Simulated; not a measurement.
## The 1T-PtSeTe monolayer under a gate

Aim: charge, voltage and capacitance of the 1T-PtSeTe monolayer in a field-effect set-up.

Calculated with an electronic-structure code; plane-wave DFT, LDA, built-in PAW.

## Step 1: The starting structure

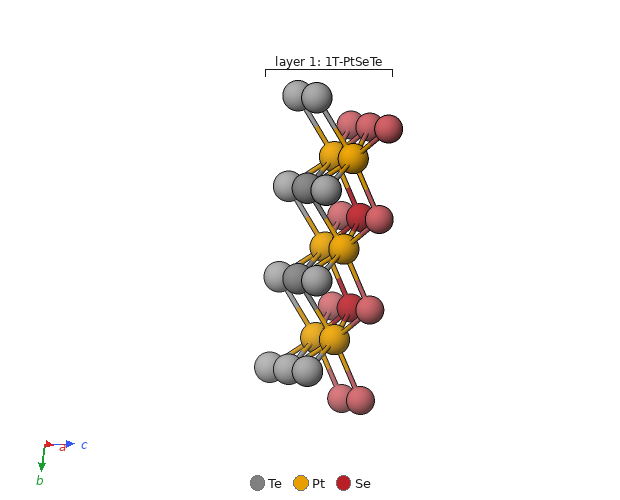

The starting structure, seen from the side, with the c axis across the page (tellurium grey, platinum orange, selenium red). 1×2×1 cells are drawn. Some periodic images of atoms are drawn too.

The cell holds 3 atoms: 1 Te, 1 Pt and 1 Se. Its edges and angles: a = 3.885 Å, b = 3.885 Å, c = 35.632 Å, α = 90.0°, β = 90.0°, γ = 120.0°. Vacuum lies along c.

## Step 2: Relaxing the slab

The starting cell is a guess, so the in-plane lattice and the atoms are relaxed first, with the slab cut off from its images along the normal.

The input, input.yaml:

```yaml
crystal:
  lattice:
    - [3.885, 0.0, 0.0]
    - [-1.9425, 3.3645086937, 0.0]
    - [0.0, 0.0, 35.6323254803]
  atoms:
    - { symbol: Te, position: [0.6666666667, 0.3333333333, 0.467272337] }
    - { symbol: Pt, position: [0.0, 0.0, 0.5054884005] }
    - { symbol: Se, position: [0.3333333333, 0.6666666667, 0.532727663] }
  periodic: [true, true, false]
kpoints:
  mp_grid: { grid: [12, 12, 1] }
hamiltonian:
  xc: lda
scf:
  occupations: { method: fermi_dirac, width: 0.05 }
  convergence: { dr2_threshold: 1.0e-09 }
relax:
  f_tol: 0.004
  max_steps: 90
  cell: {}
output:
  write_potential: true
  write_density: true
  volumetric_format: npy
```

The run is started by

```sh
$ dft run input.yaml --threads 4 --pin off --max-ram 6144MiB --backend cpu --events-out ev --progress --plain --runs-dir out
```

Numbers of over 12 decimals in the logs are rounded to 6 here.

The program printed:

```text
Warning: relax.cell: scf.convergence.dr2_threshold = 1e-9 eV is looser than the 1.97256488693e-10 eV advised for a relaxation that steers and ends on the stress (1e-10 eV for each atom of the cell: 3, times the square of relax.cell.stress_2d_tol = 0.05 N/m over 12.3 Å (the atoms' height at the walk's start and 5 Å past either face), 4.054e-2 GPa, over a crystal's default 0.05). What an SCF threshold leaves in a stress goes as its square root, and in the free energy as the threshold itself, and one threshold admits the most on a small cell: [figures from the program's tests cut] Set scf.convergence.dr2_threshold to 1.97256488693e-10 eV or tighter. [rest of the remark cut]
Engine: dft, x86_64-unknown-linux-gnu
Pseudopotentials: kind: paw
Pseudopotential: Te, paw, valence charge 16, recommended cutoff 420 eV (normal), Te.paw
Pseudopotential: Pt, paw, valence charge 18, recommended cutoff 420 eV (normal), Pt.paw
Pseudopotential: Se, paw, valence charge 16, recommended cutoff 420 eV (normal), Se.paw
Functional definition: SPW92
  exchange = slater_x
  correlation = pw_c
Crystal: 3 atoms, lattice volume = 465.754 Å³
Basis set: ecut = 420 eV, 9203 PW (Γ)
Bands: 30, of which v1, the nominal top of the filled ones, is band 25 counted from 1 (24 counted from 0)
Symmetry: 6 space group operations
Space group: P3m1 (ITA 156), of the structure as read, at distance tolerance 7.8e-5 Å
k-points: 19 of 144 (time reversal used)
Non-local potential: Te, projectors of the file, l = 0: 2, l = 1: 2, l = 2: 2, l = 3: 2
Non-local potential: Pt, projectors of the file, l = 0: 3, l = 1: 2, l = 2: 2, l = 3: 1
Non-local potential: Se, projectors of the file, l = 0: 2, l = 1: 2, l = 2: 3, l = 3: 1
PAW form: soft (Blöchl's): semilocal exchange-correlation on the pseudo side does not see the compensation charge
PAW frozen core: Te, regenerated for the run's functional, and the local potential with it (the file was generated under x = pbe(κ = 0.804, μ = 0.219515), c = pbe(β = 0.066725))
PAW frozen core: Pt, regenerated for the run's functional, and the local potential with it (the file was generated under x = pbe(κ = 0.804, μ = 0.219515), c = pbe(β = 0.066725))
PAW frozen core: Se, regenerated for the run's functional, and the local potential with it (the file was generated under x = pbe(κ = 0.804, μ = 0.219515), c = pbe(β = 0.066725))
PAW one-centre angular grid: Te, 590 points (default); XC on 64 Gauss nodes
PAW one-centre angular grid: Pt, 590 points (default); XC on 64 Gauss nodes
PAW one-centre angular grid: Se, 590 points (default); XC on 64 Gauss nodes
Initial density: superposition of atomic densities (neutral atoms: chi_scale 0, normalization atom), corrected by the library's trained network
Initial wavefunctions: pseudopotential atomic-orbital guess
Functional: x = slater, c = lda
SCF iter   1: F=—  HF=-24455.945985 eV  |F-HF|=—  |Δ(HF+E_count)|=         —  Δρ=2.30e-3  dr2=3.13e-2  ethr=1.77e-3  ⟨swp⟩=15.9  Hψ=4184  notcnv=0
preconditioner: auto → Resta (q_TF=auto, 1.881 Å⁻¹)  ε∞=1.8  [insulator: Δε(μ)=0.589 eV  Ē_g=9.290 eV  σ=0.050 eV  W_gap=0.99  n_scr=38 (ndim 8)  ℏωp=8.1 eV  f_vac=0.822  D(μ)=0.02/eV (n_scr^D=0)  ε∞_Penn≈1.8  vacuum switching on, ρ_ref=6.3e-3 e/Å³]
SCF iter   2: F=—  HF=-24455.935363 eV  |F-HF|=—  |Δ(HF+E_count)|=   1.06e-2  Δρ=1.23e-3  dr2=2.72e-2  ethr=6.25e-5  ⟨swp⟩=4.6  Hψ=1604  notcnv=0  defer=2
SCF iter   3: F=—  HF=-24455.936245 eV  |F-HF|=—  |Δ(HF+E_count)|=   8.82e-4  Δρ=1.01e-3  dr2=3.60e-2  ethr=5.44e-5  ⟨swp⟩=4.2  Hψ=1162  notcnv=0  defer=3
SCF iter   4: F=—  HF=-24455.932848 eV  |F-HF|=—  |Δ(HF+E_count)|=   3.40e-3  Δρ=3.68e-4  dr2=2.85e-4  ethr=5.44e-5  ⟨swp⟩=3.6  Hψ=916  notcnv=0  defer=3
SCF iter   5: F=—  HF=-24455.932968 eV  |F-HF|=—  |Δ(HF+E_count)|=   1.20e-4  Δρ=1.20e-4  dr2=1.24e-4  ethr=5.71e-7  ⟨swp⟩=4.5  Hψ=1558  notcnv=0  defer=2
SCF iter   6: F=—  HF=-24455.932945 eV  |F-HF|=—  |Δ(HF+E_count)|=   2.25e-5  Δρ=4.85e-5  dr2=1.32e-5  ethr=2.48e-7  ⟨swp⟩=2.6  Hψ=838  notcnv=0  defer=2
SCF iter   7: F=—  HF=-24455.932947 eV  |F-HF|=—  |Δ(HF+E_count)|=   1.99e-6  Δρ=2.31e-5  dr2=4.05e-6  ethr=2.65e-8  ⟨swp⟩=3.4  Hψ=1235  notcnv=0  defer=2
SCF iter   8: F=—  HF=-24455.933008 eV  |F-HF|=—  |Δ(HF+E_count)|=   6.03e-5  Δρ=7.49e-6  dr2=4.34e-7  ethr=8.09e-9  ⟨swp⟩=2.3  Hψ=807  notcnv=0  defer=2
SCF iter   9: F=—  HF=-24455.933008 eV  |F-HF|=—  |Δ(HF+E_count)|=   7.86e-8  Δρ=1.58e-6  dr2=2.86e-8  ethr=8.67e-10  ⟨swp⟩=2.5  Hψ=874  notcnv=0  defer=2
SCF iter  10: F=-24455.933008 eV  HF=-24455.933008 eV  |F-HF|=2.69e-10  |Δ(HF+E_count)|=    0.00e0  Δρ=3.37e-7  dr2=8.71e-10  ethr=2.00e-12  ⟨swp⟩=11.8  Hψ=5250  notcnv=0
SCF 1 converged in 10 iterations: F = -24455.933008 eV  dr2 = 8.71e-10
  greatest PAW one-centre occupation: 1.000 electrons in one spin orbital (limit 2), on the Se atom at site 2 (counted from 0), in its partial waves of l = 2
relax step   1: F+E_penalty+E_count = -24455.93300773 eV  Δ(F+E_penalty+E_count) = +0.000e0 eV  max|allowed force component| = 2.468e0 eV/Å  Δτ_max = 0.0000 Å  P = +2.750 N/m  Ω = 465.754 Å³  fix = [c, alpha, beta]  reactions: c +0.000 N/m  (10 SCF iters, accepted)
Crystal: 3 atoms, lattice volume = 465.172 Å³
Basis set: ecut = 420 eV, 9179 PW (Γ)
Initial density: handed on by an earlier stage of this run
Initial wavefunctions: those handed on with the density
iter 1 solved again at ethr=1.41e-4 eV; its pass at ethr=3.10e-3 eV (dr2=7.04e-2 eV) is discarded
SCF iter   1: F=—  HF=-24456.266833 eV  |F-HF|=—  |Δ(HF+E_count)|=         —  Δρ=6.78e-3  dr2=7.15e-2  ethr=1.41e-4  ⟨swp⟩=2.8  Hψ=3749  notcnv=0
preconditioner: auto → Resta (q_TF=auto, 1.881 Å⁻¹)  ε∞=1.8  [insulator: Δε(μ)=1.052 eV  Ē_g=8.854 eV  σ=0.050 eV  W_gap=1.00  n_scr=38 (ndim 8)  ℏωp=8.1 eV  f_vac=0.814  D(μ)=0.00/eV (n_scr^D=0)  ε∞_Penn≈1.8  vacuum switching on, ρ_ref=5.7e-3 e/Å³]
SCF iter   2: F=—  HF=-24456.254048 eV  |F-HF|=—  |Δ(HF+E_count)|=   1.28e-2  Δρ=3.26e-3  dr2=6.74e-2  ethr=1.41e-4  ⟨swp⟩=4.4  Hψ=1362  notcnv=0
SCF iter   3: F=—  HF=-24456.266873 eV  |F-HF|=—  |Δ(HF+E_count)|=   1.28e-2  Δρ=2.74e-3  dr2=2.36e-1  ethr=1.35e-4  ⟨swp⟩=4.7  Hψ=1281  notcnv=0  recentre
SCF iter   4: F=—  HF=-24456.247614 eV  |F-HF|=—  |Δ(HF+E_count)|=   1.93e-2  Δρ=8.04e-4  dr2=2.18e-3  ethr=1.35e-4  ⟨swp⟩=4.5  Hψ=1310  notcnv=0  defer=3
SCF iter   5: F=—  HF=-24456.247128 eV  |F-HF|=—  |Δ(HF+E_count)|=   4.86e-4  Δρ=3.13e-4  dr2=5.29e-4  ethr=4.36e-6  ⟨swp⟩=3.1  Hψ=954  notcnv=0  defer=3
[...]
SCF iter   4: F=—  HF=-24456.272737 eV  |F-HF|=—  |Δ(HF+E_count)|=   4.12e-5  Δρ=1.87e-4  dr2=1.39e-3  ethr=8.41e-7  ⟨swp⟩=3.3  Hψ=1049  notcnv=0  recentre
SCF iter   5: F=—  HF=-24456.272629 eV  |F-HF|=—  |Δ(HF+E_count)|=   1.08e-4  Δρ=5.48e-5  dr2=1.45e-5  ethr=8.41e-7  ⟨swp⟩=2.7  Hψ=783  notcnv=0
SCF iter   6: F=—  HF=-24456.272620 eV  |F-HF|=—  |Δ(HF+E_count)|=   9.28e-6  Δρ=2.57e-5  dr2=4.68e-6  ethr=2.91e-8  ⟨swp⟩=3.8  Hψ=1332  notcnv=0
SCF iter   7: F=—  HF=-24456.272679 eV  |F-HF|=—  |Δ(HF+E_count)|=   5.89e-5  Δρ=5.07e-6  dr2=1.67e-7  ethr=9.36e-9  ⟨swp⟩=2.7  Hψ=846  notcnv=0
SCF iter   8: F=—  HF=-24456.272679 eV  |F-HF|=—  |Δ(HF+E_count)|=   8.35e-9  Δρ=9.76e-7  dr2=3.70e-9  ethr=3.35e-10  ⟨swp⟩=3.3  Hψ=1217  notcnv=0
SCF iter   9: F=-24456.272679 eV  HF=-24456.272679 eV  |F-HF|=2.33e-10  |Δ(HF+E_count)|=   2.09e-9  Δρ=2.50e-7  dr2=3.07e-10  ethr=2.00e-12  ⟨swp⟩=12.7  Hψ=4483  notcnv=0
SCF 3 converged in 9 iterations: F = -24456.272679 eV  dr2 = 3.07e-10
relax step   3: F+E_penalty+E_count = -24456.27267867 eV  Δ(F+E_penalty+E_count) = -2.558e-2 eV  max|allowed force component| = 1.844e-1 eV/Å  Δτ_max = 0.0067 Å  P = -0.521 N/m  Ω = 454.468 Å³  energy of the carried Pulay correction = +4.658e-4 eV  fix = [c, alpha, beta]  reactions: c -0.000 N/m  (9 SCF iters, accepted)
[...]
relax step   4: F+E_penalty+E_count = -24456.27612286 eV  Δ(F+E_penalty+E_count) = -3.444e-3 eV  max|allowed force component| = 1.577e-1 eV/Å  Δτ_max = 0.0332 Å  P = -0.036 N/m  Ω = 446.575 Å³  energy of the carried Pulay correction = +7.984e-4 eV  fix = [c, alpha, beta]  reactions: c -0.000 N/m  (9 SCF iters, accepted)
[...]
relax step   5: F+E_penalty+E_count = -24456.27737492 eV  Δ(F+E_penalty+E_count) = -1.252e-3 eV  max|allowed force component| = 3.987e-3 eV/Å  Δτ_max = 0.0125 Å  P = +0.017 N/m  Ω = 448.158 Å³  energy of the carried Pulay correction = +7.313e-4 eV  fix = [c, alpha, beta]  reactions: c +0.000 N/m  (9 SCF iters, accepted)
[...]
relax step   6: F+E_penalty+E_count = -24456.27668612 eV  Δ(F+E_penalty+E_count) = +6.888e-4 eV  max|allowed force component| = 4.113e-3 eV/Å  Δτ_max = 0.0000 Å  P = +0.015 N/m  Ω = 448.158 Å³  fix = [c, alpha, beta]  reactions: c +0.000 N/m  stress off target by 1.53e-2 N/m on what of the cell is left free  SCF on the basis re-selected at this cell (its energy is not comparable with the rows above)  (6 SCF iters)
[...]
relax step   7: F+E_penalty+E_count = -24456.27668635 eV  Δ(F+E_penalty+E_count) = -2.385e-7 eV  max|allowed force component| = 3.132e-3 eV/Å  Δτ_max = 0.0005 Å  P = -0.002 N/m  Ω = 448.158 Å³  fix = [c, alpha, beta]  reactions: c -0.000 N/m  (5 SCF iters, accepted)
iter 1 solved again at ethr=2.18e-6 eV; its pass at ethr=3.10e-3 eV (dr2=1.09e-3 eV) is discarded
SCF iter   1: F=—  HF=-24456.276628 eV  |F-HF|=—  |Δ(HF+E_count)|=         —  Δρ=3.86e-6  dr2=5.64e-8  ethr=2.18e-6  ⟨swp⟩=5.9  Hψ=6160  notcnv=0
eigensolver tolerance schedule: the retry pair's looser diagonalisation over-reported the residual by 19328.21 of it (diagonalisation noise at an unbounded share of the residual, at the tolerance the schedule requests for it); recorded, not acted on — ethr = c·dr2/N_el stays at c = 1.0e-1
SCF iter   2: F=—  HF=-24456.276686 eV  |F-HF|=—  |Δ(HF+E_count)|=   5.85e-5  Δρ=4.92e-6  dr2=2.50e-7  ethr=1.13e-10  ⟨swp⟩=5.8  Hψ=2075  notcnv=0
SCF iter   3: F=—  HF=-24456.276686 eV  |F-HF|=—  |Δ(HF+E_count)|=   3.21e-8  Δρ=2.09e-6  dr2=2.52e-8  ethr=1.13e-10  ⟨swp⟩=2.9  Hψ=890  notcnv=0
SCF iter   4: F=—  HF=-24456.276686 eV  |F-HF|=—  |Δ(HF+E_count)|=   2.72e-9  Δρ=1.53e-6  dr2=1.39e-8  ethr=5.05e-11  ⟨swp⟩=1.9  Hψ=713  notcnv=0
SCF iter   5: F=—  HF=-24456.276686 eV  |F-HF|=—  |Δ(HF+E_count)|=   1.57e-9  Δρ=1.02e-6  dr2=4.31e-9  ethr=2.78e-11  ⟨swp⟩=1.9  Hψ=693  notcnv=0
SCF iter   6: F=-24456.276686 eV  HF=-24456.276686 eV  |F-HF|=1.64e-10  |Δ(HF+E_count)|=  9.46e-10  Δρ=3.08e-7  dr2=2.72e-10  ethr=2.00e-12  ⟨swp⟩=15.5  Hψ=4969  notcnv=0
SCF 8 converged in 6 iterations: F = -24456.276686 eV  dr2 = 2.72e-10
relax step   8: F+E_penalty+E_count = -24456.27668635 eV  Δ(F+E_penalty+E_count) = +1.528e-10 eV  max|allowed force component| = 3.129e-3 eV/Å  Δτ_max = 0.0000 Å  P = -0.002 N/m  Ω = 448.158 Å³  fix = [c, alpha, beta]  reactions: c -0.000 N/m  stress off target by 1.77e-3 N/m on what of the cell is left free  SCF on the basis re-selected at this cell (its energy is not comparable with the rows above)  (6 SCF iters)
basis re-selected at this cell: Δ(F+E_penalty+E_count) = +1.528e-10 eV, ΔP = -0.000 N/m vs the last step (what re-selecting the basis moved, of the pressure what is left beyond the Pulay correction that the steps carried, after the strain that the cell walked since its last selection, with what the two solves' SCF thresholds leave and, on support functions, any second-order correction that the steps lacked; it is no  [...]
WARN: The output density's exchange-correlation potential varies sharply where the density is thin. Do not read a vacuum level from v_tot or v_xc, or from such a field of the output density. On a cell that repeats whose density bears no net charge and no dipole along the vacuum's axis use v_es (v_loc + v_h of the components); under efield.dipole_correction with no amplitude use v_es + v_field, which holds any externa [...]
SCF converged after 6 iterations
Free energy (F): -24456.276686 eV
Harris-Foulkes:  -24456.276686 eV  (|F-HF|=1.64e-10)
Internal energy: -24456.276677 eV  (E = F + TS)
E sigma→0 (E₀):  -24456.276682 eV
Entropy (-TS):   -0.000009 eV (-0.003 meV/atom)
Fermi energy:    -4.934073 eV
--- Per-component energies (eV) ---
  E_band       = -1737.815646
  E_kinetic    = 941.068094
  E_local      = -141504.085420  (includes V_loc(G=0)·N_el)
  E_nonlocal   = -686.792455
  E_hartree    = 70242.582409
  E_xc         = -488.400686
  E_vxc        = -506.867988  (∫ρ·V_xc dr)
  E_paw        = -15515.844771  (= ΣΔE_a)
  E_vpaw       = -466.300669  (= ΣTr[D̂ρ^β])
  E_aug_tail   = -0.000637  (compensation charges beyond the density's cutoff)
  E_ewald      = 62551.836896
  E_core_change = 3.359893  (= ΣΔE_core)
  E_smearing   = -0.000009  (= −TS)
  E_closure    = 0.000000  (closes the sum)
  Σ components = -24456.276686   (vs F -24456.276686, Δ=0.00e0)
--- Forces (eV/Å), atoms counted from 1 ---
  atom   1  Te     0.00000000     0.00000000     0.00335484
  atom   2  Pt    -0.00000000     0.00000000    -0.00040375
  atom   3  Se     0.00000000     0.00000000    -0.00227385
  max |Σ_I F_I| component: 6.77e-4 eV/Å
--- 2D stress c σ (N/m, compression-positive) ---
       -0.001769      -0.000000      -0.000000
        0.000000      -0.001769      -0.000000
       -0.000000      -0.000000      -0.000000
  P = ½ c Tr σ = -0.0018 N/m
--- Band table (eV; the first three rows and the last of 19) ---
  k-point 0: bands = [... 21 lower, -7.1776, -6.0744, -5.4040, -5.4040, -2.5490, -2.5490, -1.5641, -0.4787, ... 1 higher]
  k-point 1: bands = [... 21 lower, -7.3209, -6.0044, -5.5615, -5.4359, -3.1456, -2.6881, -1.2904, -0.2763, ... 1 higher]
  k-point 2: bands = [... 21 lower, -7.7073, -6.0367, -5.6135, -5.5990, -4.0911, -2.9256, -0.7968, -0.0642, ... 1 higher]
  k-point 18: bands = [... 21 lower, -8.5189, -7.8412, -6.9010, -6.7160, -4.4138, -3.6116, -0.3360, 1.4064, ... 1 higher]
  the weakly bound empty levels are not read free of the cell's end (no_gap_told)
--- Relaxed structure (6 steps of the walk, 6 accepted, 2 SCFs on fresh bases) ---
  F+E_penalty+E_count = -24456.27668635 eV   max|allowed force component| = 3.129e-3 eV/Å   (the final SCF, on the basis selected at the relaxed cell)
  cell:  # Å, volume = 448.1579 Å³
    - [3.810905, 0, 0]
    - [-1.905453, 3.300341, 0]
    - [0, 0, 35.6323254803]
  atoms:
    - { symbol: Te, position: [0.666667, 0.333333, 0.463846] }
    - { symbol: Pt, position: [-1.6734626545295327e-18, 0, 0.503023] }
    - { symbol: Se, position: [0.333333, 0.666667, 0.538619] }
```

Wall time 45 s (4 threads of Intel Xeon Platinum 8488C (Sapphire Rapids), shared host); peak memory 0.87 GiB.

Step by step:

| step | energy less that of the first step (eV) | largest force component (eV/Å) | volume (Å³) |
| --- | --- | --- | --- |
| 1 | 0.0000 | 2.4679 | 465.75 |
| 2 | -0.3141 | 0.3077 | 465.17 |
| 3 | -0.3397 | 0.1844 | 454.47 |
| 4 | -0.3431 | 0.1577 | 446.58 |
| 5 | -0.3444 | 0.0040 | 448.16 |
| 6* | -0.3437 | 0.0041 | 448.16 |
| 7 | -0.3437 | 0.0031 | 448.16 |
| 8* | -0.3437 | 0.0031 | 448.16 |

Relaxation steps marked * repeat the geometry before them on a plane-wave basis chosen anew for their cell, so energy and pressure can jump there.

Forces are held to the 6 operations that the run works with; a distortion that breaks them can't arise in this run.

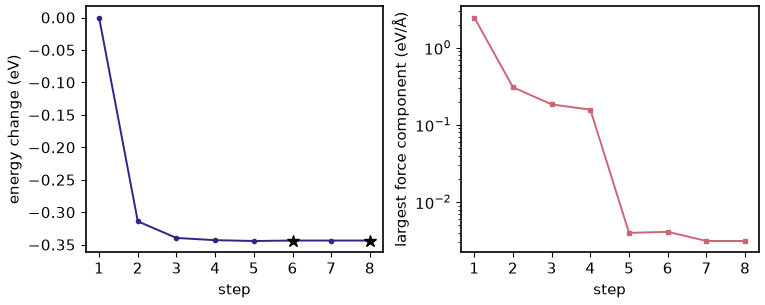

Energy and largest force along the relaxation. Stars mark steps on a basis chosen anew.

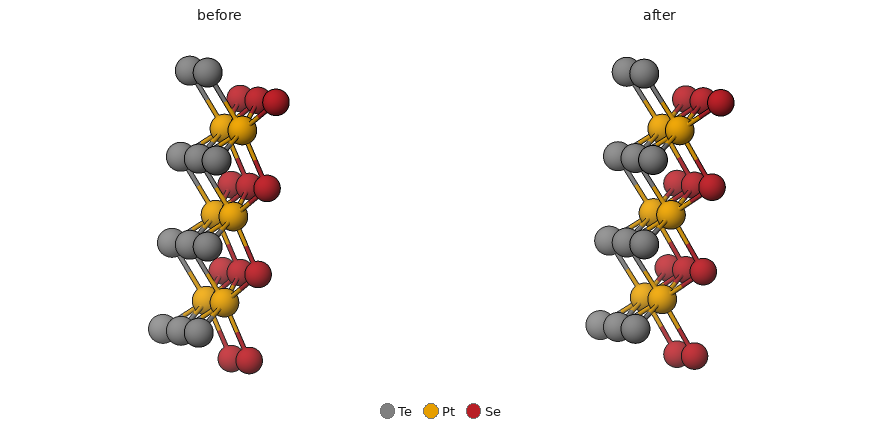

The structure before and after the relaxation, drawn at the same scale.

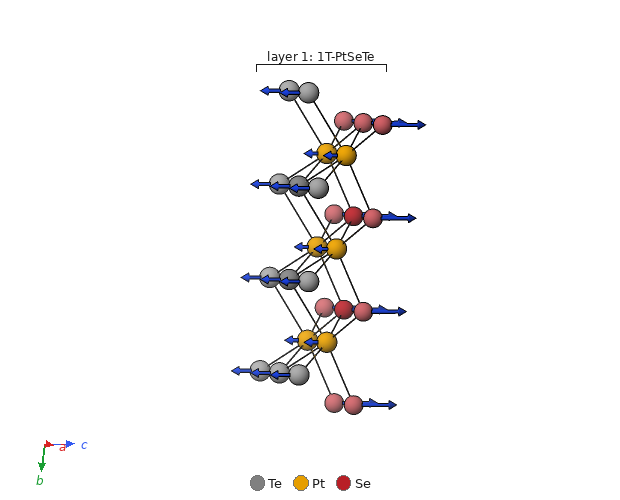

Displacements in the relaxation, exaggerated, measured against the changing cell; the longest in the cell stands for 0.21 Å. 1×2×1 cells are drawn. Some periodic images of atoms are drawn too.

| cell as run | before | after | change |
| --- | --- | --- | --- |
| a (Å) | 3.885 | 3.811 | -1.9 % |
| b (Å) | 3.885 | 3.811 | -1.9 % |

The atoms that moved most (Å, along periodic axes as changes of fractional coordinates times the final cell, across vacuum about the mean position):

| atom | dx | dy | dz | length |
| --- | --- | --- | --- | --- |
| Se3 | 0.000 | 0.000 | 0.210 | 0.210 |
| Te1 | 0.000 | 0.000 | -0.122 | 0.122 |
| Pt2 | 0.000 | 0.000 | -0.088 | 0.088 |

Final coordinates:

```xyz
3
Lattice="3.8109 0.0000 0.0000 -1.9055 3.3003 0.0000 0.0000 0.0000 35.6323" Properties=species:S:1:pos:R:3
Te    1.9055    1.1001   16.5279
Pt    0.0000    0.0000   17.9239
Se    0.0000    2.2002   19.1923
```

The lattice constant a goes from 3.885 to 3.811 Å.

(Part 1 of 3 ends here.)

[Logs are printed without paths, hosts, clocks, repeated set-up lines and the standing remarks that a program may print on its own settings, such as how far it seeks lower states.]

[Hosts, paths, dates, database ids (printed as entryN), source tags and the programs' standing remarks are cut or masked in the printed files.]

[Maps of the electrostatic potential energy from the program leave out the sawtooth potential of an applied field or a dipole correction, so their vacuum need not be flat; planar profiles and work functions include it.]
